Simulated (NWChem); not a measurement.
## Energy and gradient calculation, with input and output: SbClF

SbClF, multiplicity 2, SMILES [F][Sb][Cl], computed with SVWN5/def2-SVP, UKS, core potentials def2-SVP (NWChem 7.3.0).

The geometry comes from this level: PBE0-D4/def2-TZVP.

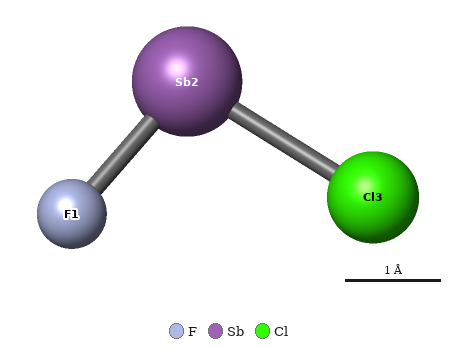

**Figure 1.** The input geometry (ball-and-stick view, seen at a tilt; atoms are numbered from 1 in the order of the input). Sticks mark near contacts. Bond lengths as drawn: Cl–Sb 2.33 Å and F–Sb 1.91 Å.

Key numbers:

- outcome: converged
- total energy: −797.632712 hartree
- largest force: 0.672 eV/Å
- ⟨S²⟩: 0.751
- hardware: 1 thread of Intel Xeon (Emerald Rapids), 16 GiB of memory available, shared host
- wall time: 9.6 s
- peak memory: 0.11 GiB

Input:
```
start clfsb
memory stack 880 mb heap 220 mb global 1100 mb
charge 0

geometry units angstroms noautosym nocenter noautoz
 F    -0.878700    1.231800   -0.347600
 Sb   -0.600900   -0.658300   -0.367200
 Cl    1.468700   -0.638200    0.701500
end

basis spherical bse
 * library def2-SVP
end

ecp bse
 Sb library def2-SVP
end

dft
 xc slater vwn_5
 mult 2
 grid fine
 convergence energy 1e-08
 iterations 100
 mulliken
 print low
end

task dft gradient
```

Run as:
```bash
nwchem clfsb.nw > clfsb.out
```

Log:
```
Northwest Computational Chemistry Package (NWChem) 7.3.0
             --------------------------------------------------------

           Job information
           ---------------

    nwchem branch   = 7.3.0
    use scalapack   = T
    input           = clfsb.nw
    prefix          = clfsb.
    data base       = ./clfsb.db
    status          = startup
    nproc           =        1

           Memory information
           ------------------

    heap     =     28835838 doubles =      220.0 Mbytes
    stack    =    115343355 doubles =      880.0 Mbytes
    global   =    144179200 doubles =     1100.0 Mbytes (distinct from heap & stack)
    total    =    288358393 doubles =     2200.0 Mbytes
    verify   = yes
    hardfail = no

           Directory information
           ---------------------

  0 permanent = .
  0 scratch   = .

                                NWChem Input Module
                                -------------------

 Scaling coordinates for geometry "geometry" by  1.889725989
 (inverse scale =  0.529177249)

                             Geometry "geometry" -> ""
                             -------------------------

 Output coordinates in angstroms (scale by  1.889725989 to convert to a.u.)

  No.       Tag          Charge          X              Y              Z
 ---- ---------------- ---------- -------------- -------------- --------------
    1 F                    9.0000    -0.87870000     1.23180000    -0.34760000
    2 Sb                  51.0000    -0.60090000    -0.65830000    -0.36720000
    3 Cl                  17.0000     1.46870000    -0.63820000     0.70150000

      Atomic Mass
      -----------

      F                 18.998400
      Sb               120.903800
      Cl                34.968850

 Effective nuclear repulsion energy (a.u.)     349.5665421020

            Nuclear Dipole moment (a.u.)
            ----------------------------
        X                 Y               Z
 ---------------- ---------------- ----------------
   -25.6743841986   -62.9968504183   -18.7651680392

            XYZ format geometry
            -------------------
     3
 geometry
 F                    -0.87870000     1.23180000    -0.34760000
 Sb                   -0.60090000    -0.65830000    -0.36720000
 Cl                    1.46870000    -0.63820000     0.70150000

 ==============================================================================
                                internuclear distances
 ------------------------------------------------------------------------------
       center one      |      center two      | atomic units |  angstroms
 ------------------------------------------------------------------------------
    2 Sb               |   1 F                |     3.61033  |     1.91051
    3 Cl               |   2 Sb               |     4.40179  |     2.32933
 ------------------------------------------------------------------------------
                         number of included internuclear distances:          2
 ==============================================================================

 ==============================================================================
                                 internuclear angles
 ------------------------------------------------------------------------------
        center 1       |       center 2       |       center 3       |  degrees
 ------------------------------------------------------------------------------
    1 F                |   2 Sb               |   3 Cl               |    96.66
 ------------------------------------------------------------------------------
                            number of included internuclear angles:          1
 ==============================================================================

 Summary of "ao basis" -> "" (spherical)
 ------------------------------------------------------------------------------
       Tag                 Description            Shells   Functions and Types
 ---------------- ------------------------------  ------  ---------------------
 *                          def2-SVP                  on all atoms

                 ECP       "ecp basis" -> "" (cartesian)
                -----
  [basis functions not shown]

                                 NWChem DFT Module
                                 -----------------

                      Basis "ao basis" -> "ao basis" (spherical)
                      -----
  [basis functions not shown]

 Summary of "ao basis" -> "ao basis" (spherical)
 ------------------------------------------------------------------------------
       Tag                 Description            Shells   Functions and Types
 ---------------- ------------------------------  ------  ---------------------
 F                          def2-SVP                 6       14   3s2p1d
 Sb                         def2-SVP                10       26   4s4p2d
 Cl                         def2-SVP                 8       18   4s3p1d

  Caching 1-el integrals
   Time after variat. SCF:      0.3

     ---------------------------------------------
      Total Density - Mulliken Population Analysis
     ---------------------------------------------

    Atom       Charge   Shell Charges
 -----------   ------   -------------------------------------------------------
    1 F    9     9.70   1.99  1.15  0.81  3.53  2.21  0.00
    2 Sb  23    21.82  -0.08  2.11  1.21  0.66  3.03  2.98  0.93  0.88  9.82  0.28
    3 Cl  17    17.48   2.00  1.99  1.23  0.73  5.94  2.15  3.43  0.01

     --------------------------------------------
      Spin Density - Mulliken Population Analysis
     --------------------------------------------

    Atom       Charge   Shell Charges
 -----------   ------   -------------------------------------------------------
    1 F    9     0.02  -0.00  0.00  0.00  0.02 -0.00  0.00
    2 Sb  23     0.93  -0.00 -0.00 -0.00  0.00  0.03 -0.02  0.39  0.54  0.00  0.00
    3 Cl  17     0.05   0.00  0.00 -0.00 -0.00  0.00  0.02  0.02  0.00
   Time prior to 1st pass:      0.3

           Memory utilization after 1st SCF pass:
           Heap Space remaining (MW):        0.00                  46
          Stack Space remaining (MW):      115.34           115342740

   convergence    iter        energy       DeltaE   RMS-Dens  Diis-err    time
 ---------------- ----- ----------------- --------- --------- ---------  ------
 d= 0,ls=0.0,diis     1   -797.5169403824 -9.69D+02  2.28D-02  2.53D-01     0.9
                                                     2.50D-02  2.47D-01
 d= 0,ls=0.0,diis     2   -796.1216203920  1.40D+00  1.52D-02  3.63D+00     1.4
                                                     1.91D-02  3.61D+00
 d= 0,ls=0.0,diis     3   -797.5756671620 -1.45D+00  7.56D-03  7.99D-02     1.9
                                                     8.64D-03  8.53D-02
 d= 0,ls=0.0,diis     4   -797.5991584225 -2.35D-02  3.56D-03  5.17D-02     2.4
                                                     3.77D-03  5.09D-02
 d= 0,ls=0.0,diis     5   -797.6323593432 -3.32D-02  5.61D-04  6.35D-04     2.9
                                                     5.39D-04  6.11D-04
  Resetting Diis
 d= 0,ls=0.0,diis     6   -797.6326549484 -2.96D-04  1.85D-04  9.35D-05     3.4
                                                     1.86D-04  8.45D-05
 d= 0,ls=0.0,diis     7   -797.6327097954 -5.48D-05  9.03D-05  3.17D-06     4.0
                                                     1.04D-04  3.31D-06
 d= 0,ls=0.0,diis     8   -797.6327007419  9.05D-06  6.10D-05  1.79D-05     4.5
                                                     6.81D-05  1.79D-05
 d= 0,ls=0.0,diis     9   -797.6327120306 -1.13D-05  8.86D-06  4.57D-07     5.0
                                                     9.35D-06  4.32D-07
 d= 0,ls=0.0,diis    10   -797.6327121804 -1.50D-07  3.63D-06  8.78D-08     5.6
                                                     4.10D-06  9.39D-08
 d= 0,ls=0.0,diis    11   -797.6327122158 -3.54D-08  1.02D-06  4.07D-09     6.1
                                                     9.56D-07  3.47D-09
 d= 0,ls=0.0,diis    12   -797.6327122184 -2.58D-09  1.46D-07  3.72D-11     6.7
                                                     1.25D-07  2.17D-11

         Total DFT energy =     -797.632712218371
      One electron energy =    -1536.664971750847
           Coulomb energy =      623.022170585789
    Exchange-Corr. energy =      -55.619016282229
 Nuclear repulsion energy =      171.629105228916

 Numeric. integr. density =       49.000000383102

     Total iterative time =      6.3s

     ---------------------------------------------
      Total Density - Mulliken Population Analysis
     ---------------------------------------------

    Atom       Charge   Shell Charges
 -----------   ------   -------------------------------------------------------
    1 F    9     9.35   1.99  1.11  0.85  3.30  2.09  0.00
    2 Sb  23    22.43  -0.07  2.11  1.46  0.43  3.05  2.96  1.46  0.84  9.74  0.46
    3 Cl  17    17.22   2.00  1.98  1.29  0.69  5.92  2.14  3.18  0.02

     --------------------------------------------
      Spin Density - Mulliken Population Analysis
     --------------------------------------------

    Atom       Charge   Shell Charges
 -----------   ------   -------------------------------------------------------
    1 F    9     0.06   0.00  0.00 -0.00  0.06  0.00  0.00
    2 Sb  23     0.87  -0.00 -0.00 -0.00  0.00  0.03 -0.02  0.48  0.37 -0.01  0.01
    3 Cl  17     0.07   0.00 -0.00  0.00 -0.00  0.00  0.04  0.03  0.00

     -------------------------------------------
      Total Density - Lowdin Population Analysis
     -------------------------------------------

    Atom       Charge   Shell Charges
 -----------   ------   -------------------------------------------------------
    1 F    9     9.27   1.98  1.03  0.83  3.19  2.24  0.01
    2 Sb  23    22.65   0.68  1.30  1.13  0.75  3.06  2.79  1.48  1.13  9.48  0.85
    3 Cl  17    17.08   2.00  1.96  1.08  0.82  5.81  2.26  3.13  0.02

     ------------------------------------------
      Spin Density - Lowdin Population Analysis
     ------------------------------------------

    Atom       Charge   Shell Charges
 -----------   ------   -------------------------------------------------------
    1 F    9     0.07   0.00  0.00 -0.00  0.06  0.01  0.00
    2 Sb  23     0.85  -0.00 -0.00 -0.00  0.00  0.04  0.00  0.42  0.38 -0.01  0.01
    3 Cl  17     0.09   0.00  0.00  0.00 -0.00  0.00  0.04  0.04  0.00

     --------------------------
     Expectation value of S2:
     --------------------------
      <S2> =      0.7508 (Exact =     0.7500)

                         DFT ENERGY GRADIENTS

    atom               coordinates                        gradient
                 x          y          z           x          y          z
   1 F      -1.660502   2.327764  -0.656869    0.002798  -0.012762   0.000343
   2 Sb     -1.135536  -1.244007  -0.693907    0.003823   0.011985   0.003003
   3 Cl      2.775441  -1.206023   1.325643   -0.006621   0.000778  -0.003347

 Task  times  cpu:        9.0s     wall:        9.0s
 Total times  cpu:        9.1s     wall:        9.1s
```

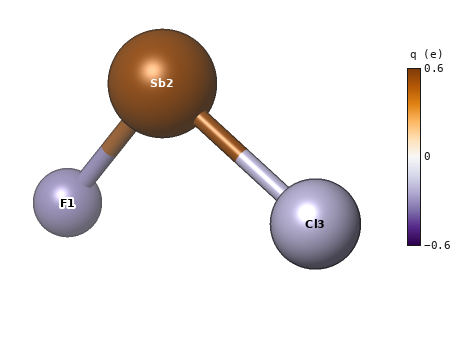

**Figure 2.** Mulliken charges, as the colour of each atom (ball-and-stick view, seen at a tilt; atoms are numbered from 1 in the order of the input). By element: F −0.35, Sb +0.57 and Cl −0.22 e.
